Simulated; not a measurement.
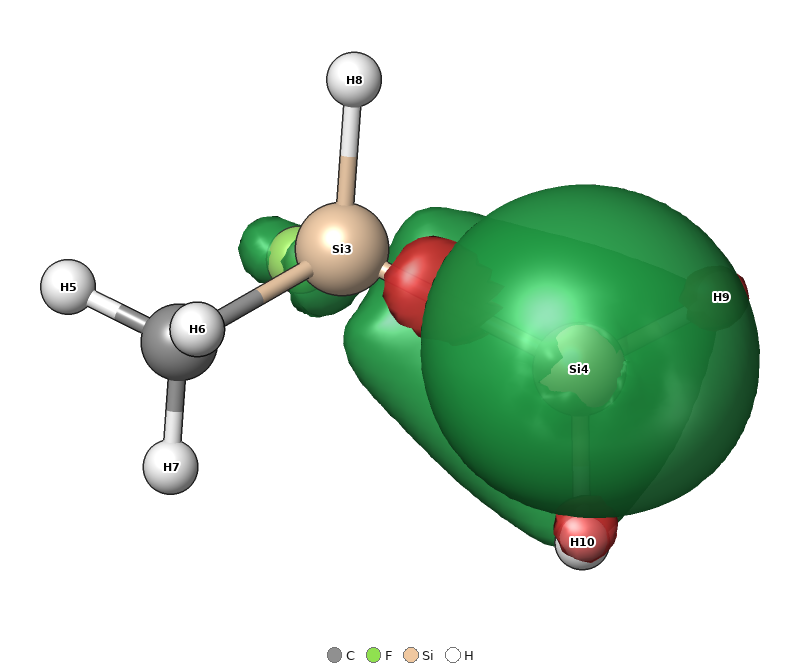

Figure 1: CH6FSi2 (doublet). Isosurfaces of the spin density (α minus β) at +0.015 (green) and −0.015 e/Å³ (red), seen at a tilt.

Geometry: PBE0-D3(BJ)/pcseg-1.

All numbers below come from isolated molecule in a Gaussian basis; Kohn-Sham density functional theory, functional PBE0.

```xyz
10

C    -3.1360    1.0213   -1.6142
F    -1.4301   -0.4475   -3.3404
Si   -1.3976    0.7716   -2.2364
Si    0.0654    0.2818   -0.4954
H    -3.8153    1.2104   -2.4548
H    -3.1812    1.8820   -0.9353
H    -3.4975    0.1378   -1.0748
H    -0.9086    1.9806   -2.9604
H     1.5085    0.1614   -0.8567
H    -0.3494   -0.8369    0.4034
```

> Which atoms carry the spin?

The unpaired spin (1 electron) lies mostly on Si4 (about 0.8) and Si3 (about 0.1), in electrons by Hirshfeld's partition.

Time and hardware: the run behind this (10 atoms in its input) took 9.9 s of wall time on 2 threads of Arm Neoverse V1. The host was shared, so the time is rough. The program was a development build.
